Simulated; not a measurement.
# A thicker film of AlAs (110) from five thinner ones

In a field along its normal an insulating film takes a dipole p. Written as a length, p/(ε₀AE), it should grow by 1 − 1/ε for each ångström added.

How it was computed: unnamed code, plane waves with PAW datasets (the program's set soft_2), PBE; zincblende films relaxed at a bulk in-plane lattice constant near the measured one, then held in weak fields of both signs with a dipole correction (A is the cell's area, E the outer field).

| run | distance between the outer atoms (Å) | p/(ε₀AE) (Å) |
| --- | --- | --- |
| 5 units | 8.632 | 9.956 |
| 6 units | 10.702 | 11.804 |
| 8 units | 14.776 | 15.452 |
| 9 units | 16.811 | 17.275 |
| 12 units | 22.933 | 22.752 |
| 16 units | 31.092 | ? |

**Question.** What value belongs in the row marked “?”, and how far can the other rows tell?

A least-squares line through the 5 rows shown has slope 0.8949 and intercept 2.2294; no row lies more than 0.003 Å off it. That slope means ε = 1/(1 − 0.8949) = 9.51. At 31.092 it gives 0.8949 × 31.092 + 2.2294 = 30.054 Å, beyond the rows fitted. Rounding and scatter of the rows alone allow about ±0.006 Å there.

The run itself gives 30.054 Å: a miss of 0.000 Å, or 0.0 % of the value. The length is met to within 1 %, though ε is more sensitive than the length: the two thickest films give ε = 9.52.

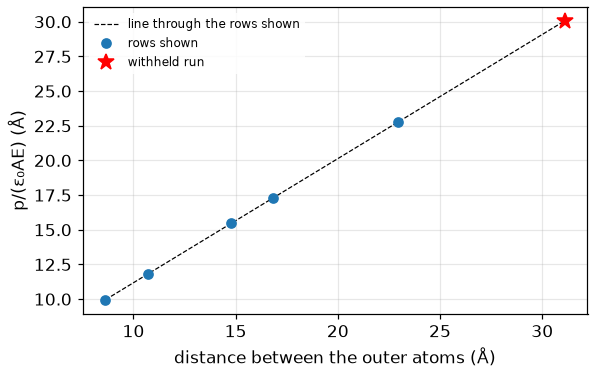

The fit and the withheld run.

Caveats: This is the electronic response alone. A unit is one step of the cut along the normal (a plane, a pair of planes or a cell), and the layers relax along it, away from their bulk spacing where the functional's lattice constant differs from the one held.

Wall times in the study that this comes from, which may hold more runs than are used here (AlAs), all on 16 threads of Arm Neoverse V2, shared host:

| run | level | atoms | k-mesh | cutoff | runs | wall time |
| --- | --- | --- | --- | --- | --- | --- |
| relaxation of atoms | PBE | 10 to 32 | 8×6×1 | 420 eV | 12 | 12 s to 3.9 min each |
| SCF | PBE | 10 to 32 | 8×6×1 | 420 eV | 17 | 5.8 to 61 s each |
| SCF and DOS | PBE | 32 | 8×6×1 | 420 eV | 1 | 59 s |
| SCF and bands | PBE | 2 | 10×10×10 | 420 eV | 1 | 1.1 s |
| align-bands (post-processing) | PBE | 32 | – | – | 2 | 0.06 to 0.07 s each |
| SCF | HSE06 | 2 | 6×6×6 | 420 eV | 1 | 2.1 s |
